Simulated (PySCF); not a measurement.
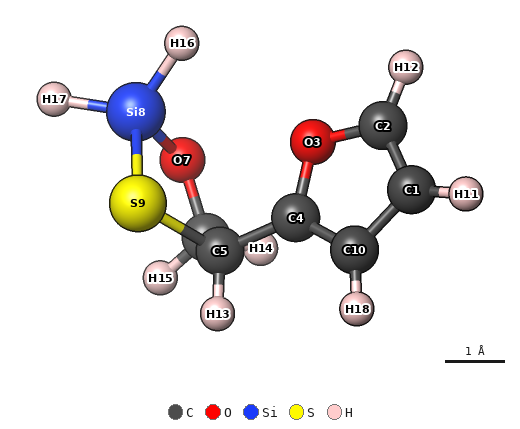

Figure 1. The structure as given in the input (ball-and-stick view, seen at a tilt; atoms are numbered from 1 in the order of the input). Bond lengths as drawn: C–C 1.36 to 1.53 Å, C–H 1.07 to 1.10 Å, C–O 1.34 to 1.40 Å, C–S 1.84 Å, H–Si 1.45 Å, O–Si 1.63 Å and S–Si 2.15 Å.

## NMR shielding calculation, with input and output: C6H8O2SSi

- system: C6H8O2SSi
- method: GIAO PBE0/pcSseg-1 NMR shielding, non-relativistic, gas phase (PySCF 2.14.0)

The geometry comes from this level: GFN2-xTB. It belongs to a series of runs on one base structure; here: H on C replaced by 2-furyl. Figures and captions count atoms from 1; the log counts them from 0 in places.

## What the program printed
```
coarse grid: 16896 points
cycle   1  E = -1070.6504396929  dE =  1.997e+00  |g| = 7.626e-01  |ddm| = 4.197e+00
cycle   2  E = -1070.5224316981  dE =  1.280e-01  |g| = 1.140e+00  |ddm| = 1.654e+00
cycle   3  E = -1070.7598369413  dE = -2.374e-01  |g| = 1.142e-01  |ddm| = 1.081e+00
cycle   4  E = -1070.7622565821  dE = -2.420e-03  |g| = 4.928e-02  |ddm| = 1.814e-01
cycle   5  E = -1070.7628104652  dE = -5.539e-04  |g| = 1.453e-02  |ddm| = 6.759e-02
cycle   6  E = -1070.7628554018  dE = -4.494e-05  |g| = 6.389e-03  |ddm| = 1.861e-02
cycle   7  E = -1070.7628644714  dE = -9.070e-06  |g| = 1.624e-03  |ddm| = 6.251e-03
final grid: 156312 points
cycle   8  E = -1070.8448457896  dE = -2.980e-05  |g| = 1.268e-02  |ddm| = 3.762e-02
cycle   9  E = -1070.8448097007  dE =  3.609e-05  |g| = 1.888e-02  |ddm| = 2.402e-02
cycle  10  E = -1070.8448755844  dE = -6.588e-05  |g| = 1.996e-03  |ddm| = 1.503e-02
cycle  11  E = -1070.8448764771  dE = -8.927e-07  |g| = 3.481e-04  |ddm| = 2.254e-03
cycle  12  E = -1070.8448764994  dE = -2.230e-08  |g| = 1.703e-04  |ddm| = 4.802e-04
cycle  13  E = -1070.8448765058  dE = -6.471e-09  |g| = 3.833e-05  |ddm| = 1.731e-04
cycle  14  E = -1070.8448765061  dE = -3.160e-10  |g| = 1.627e-05  |ddm| = 5.731e-05
```

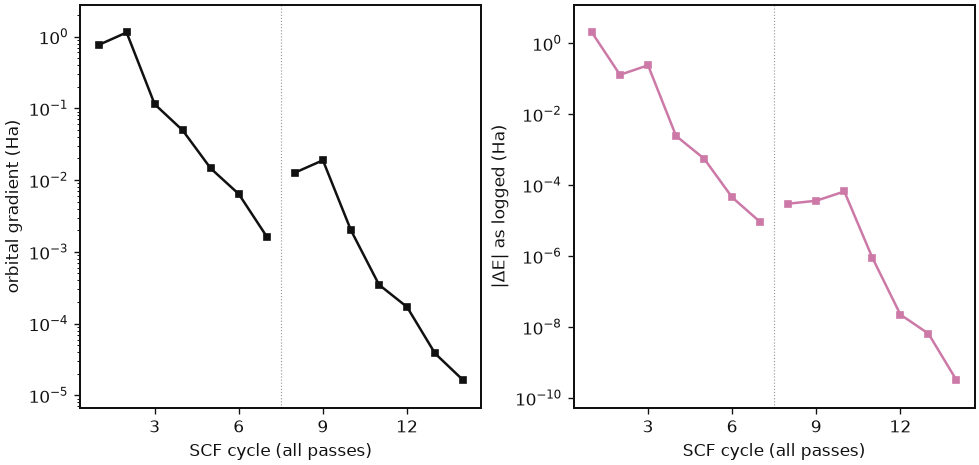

Figure 2. Convergence of the self-consistent field: orbital gradient and size of the energy change against the SCF cycle. The dotted line marks the change from a coarse to the final integration grid. The first 7 cycles use a coarse grid, the final grid takes over at cycle 8, and the field converges after 14 cycles in all.

```
converged SCF energy = -1070.8448765061

GIAO shielding tensors (ppm)
atom      isotropic    diamagn.    paramagn.     s11        s22        s33       span
  0 C       69.844     259.319    -189.475    -17.628     65.815    161.346    178.973
  1 C       40.655     248.579    -207.924    -39.107     53.494    107.577    146.684
  2 O       41.484     399.019    -357.535    -97.279    -31.238    252.969    350.247
  3 C       23.596     257.147    -233.551    -58.520     31.480     97.827    156.347
  4 C      136.936     248.438    -111.502    115.597    145.436    149.775     34.179
  5 C      112.052     242.616    -130.564     81.144    113.218    141.794     60.650
  6 O      301.268     396.199     -94.931    247.933    268.203    387.667    139.734
  7 Si     345.511     878.861    -533.350    304.118    335.261    397.154     93.036
  8 S      586.358    1058.317    -471.959    410.690    501.234    847.151    436.460
  9 C       74.791     253.852    -179.062     -2.631     71.466    155.538    158.169
 10 H       25.196      31.078      -5.882     23.167     25.425     26.998      3.831
 11 H       24.315      29.991      -5.676     20.895     25.172     26.878      5.984
 12 H       27.452      32.618      -5.167     22.631     25.552     34.172     11.541
 13 H       27.191      28.780      -1.589     22.996     26.399     32.177      9.182
 14 H       27.522      28.991      -1.470     21.499     26.168     34.898     13.399
 15 H       26.032      29.430      -3.398     21.830     23.984     32.282     10.452
 16 H       26.068      27.796      -1.728     22.312     22.864     33.030     10.718
 17 H       25.372      33.418      -8.046     22.603     25.030     28.483      5.880
```

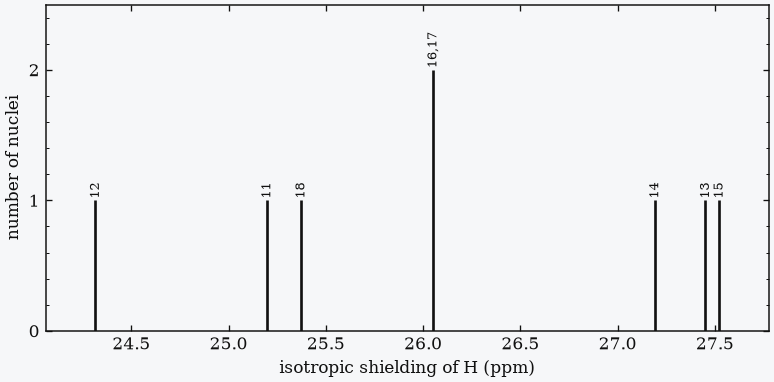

Figure 3. Isotropic shieldings of the hydrogen nuclei in this fixed geometry, labelled by atom number; shielding grows to the right, so chemical shift grows to the left. The least shielded is H12 (24.3 ppm), the most shielded H15 (27.5 ppm).

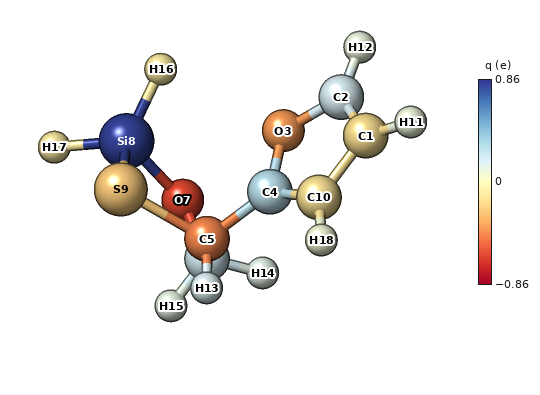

Figure 4. Mulliken charges, as the colour of each atom (ball-and-stick view, seen at a tilt; atoms are numbered from 1 in the order of the input). By element: C −0.44 to +0.29, O −0.61 to −0.39, Si +0.82, S −0.23 and H −0.10 to +0.17 e.

This output came from the following input.

## Input
```
{"job": {"kind": "nmr", "xc": "PBE0", "basis": "pcSseg-1"}, "charge": 0, "multiplicity": 1}
C      2.775571     0.533006     0.170073
C      1.794406     1.403416     0.526333
O      0.587288     0.917430     0.194993
C      0.784127    -0.284210    -0.385359
C     -0.395693    -1.066851    -0.824529
C     -1.359460    -0.252613    -1.692367
O     -2.133216     0.615025    -0.919598
Si    -2.445803     0.218452     0.625113
S     -1.341385    -1.624773     0.654853
C      2.117788    -0.572417    -0.422208
H      3.829732     0.653102     0.311515
H      1.821289     2.365142     0.998740
H     -0.063399    -1.964197    -1.345995
H     -0.797468     0.347382    -2.415704
H     -2.023396    -0.935534    -2.234943
H     -1.881275     1.225838     1.501478
H     -3.846609    -0.113872     0.801089
H      2.568743    -1.458009    -0.819900
```

The first line tells a small driver script what to run in PySCF; the rest is the geometry in Å.

Command:
```bash
OMP_NUM_THREADS=1 python <driver script> task.json out
```

## Summary

```tsv
quantity	value
outcome	converged
total energy	−1070.844877 hartree
HOMO	−6.41 eV
LUMO	−0.28 eV
dipole moment	1.49 D
isotropic shielding, C	23.6 to 136.9 ppm
isotropic shielding, O	41.5 to 301.3 ppm
isotropic shielding, Si	345.5 ppm
isotropic shielding, S	586.4 ppm
isotropic shielding, H	24.3 to 27.5 ppm
hardware	1 CPU thread, shared host
wall time	94 s
peak memory	1.1 GiB
```

Hardware used: one thread of Arm Neoverse N1. The machine was shared with other jobs.
